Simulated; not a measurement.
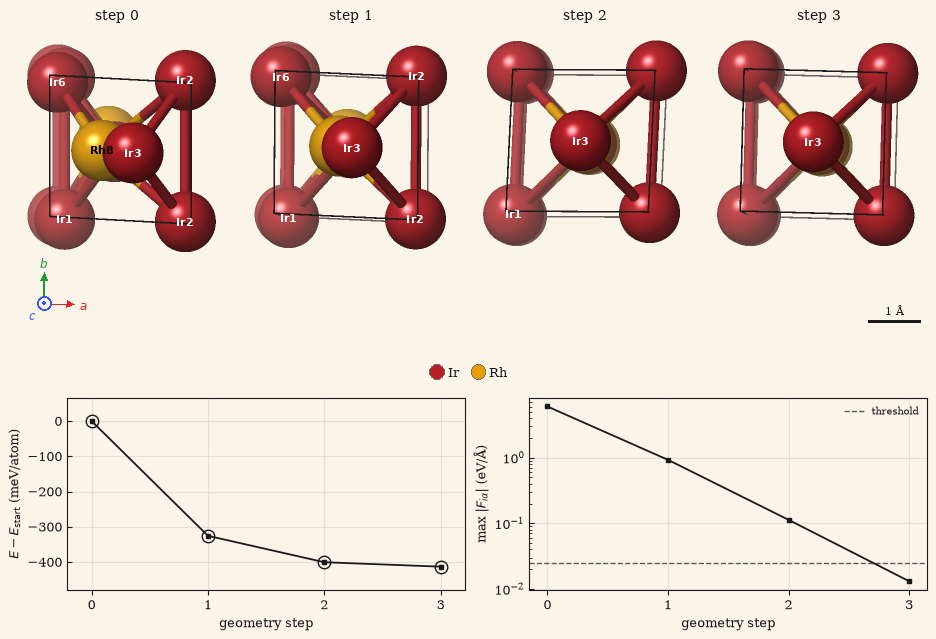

Frames of a relaxation of crystalline Ir3Rh (a generated structure, set up in P1) (coarse preliminary run), marked on the history of the run. Style: ball-and-stick. Shown: the cell of the calculation, along the c axis.

Theory: DFT PBE, scalar-relativistic, plane waves, PAW. (plane-wave cutoff 420 eV; k-point mesh 8 × 8 × 2; occupations gaussian; smearing width 0.2 eV; no spin polarisation; cell and atoms relaxed; force threshold 0.025 eV/Å; at most 60 steps)

Q: What happens along the run?

A: The run was cut off at its time limit before the relaxation converged, so the last structure is only a point on the way. The energy falls by 413 meV per atom in 3 geometry steps. The largest force component goes from 6 to 0.013 eV/Å. Pressure: 22.11 GPa at the start and −0.31 GPa at the end. A Rh atom moves most relative to the cell: 0.37 Å roughly along +a. Largest moves by element: Rh 0.37 Å, Ir 0.33 Å. Cell: a 2.726 → 2.739 Å (+0.5 %), b 2.718 → 2.738 Å (+0.7 %), c 15.442 → 15.380 Å (−0.4 %), α 90.8° → 90.0°, β 88.3° → 90.0°, γ 93.1° → 90.0°. Volume +1.0 %. Some distances before and after: Ir–Rh 3.321 → 2.735 Å, Ir–Rh 3.185 → 2.734 Å, Ir–Ir 2.338 → 2.723 Å, Ir–Rh 3.073 → 2.735 Å. New bonds form, among them: Ir–Rh (3.32 → 2.74 Å). The space group (tolerance 0.01 Å) goes from P1 (No. 1) to P4/mmm (No. 123). Cost: 6.9 min on 1 thread of Intel(R) Xeon(R) Processor @ 2.50GHz (Skylake/Cascade Lake), on a shared host, peak memory 0.72 GiB. From step 0 to 1: Ir and Rh atoms move most (0.19 Å), volume +5.4 %, energy −326 meV per atom. From step 1 to 2: a Rh atom moves most (0.19 Å), volume −4.1 %, energy −74.9 meV per atom. From step 2 to 3: volume −0.1 %, energy −12.6 meV per atom.

```tsv
step	E − E(0), meV/atom	largest force component, eV/Å	pressure, GPa	volume, Å³/atom
0	0.00	6.0050	22.11	14.278
1	-325.68	0.9256	-10.18	15.052
2	-400.63	0.1130	-0.45	14.435
3	-413.23	0.0131	-0.31	14.420
```
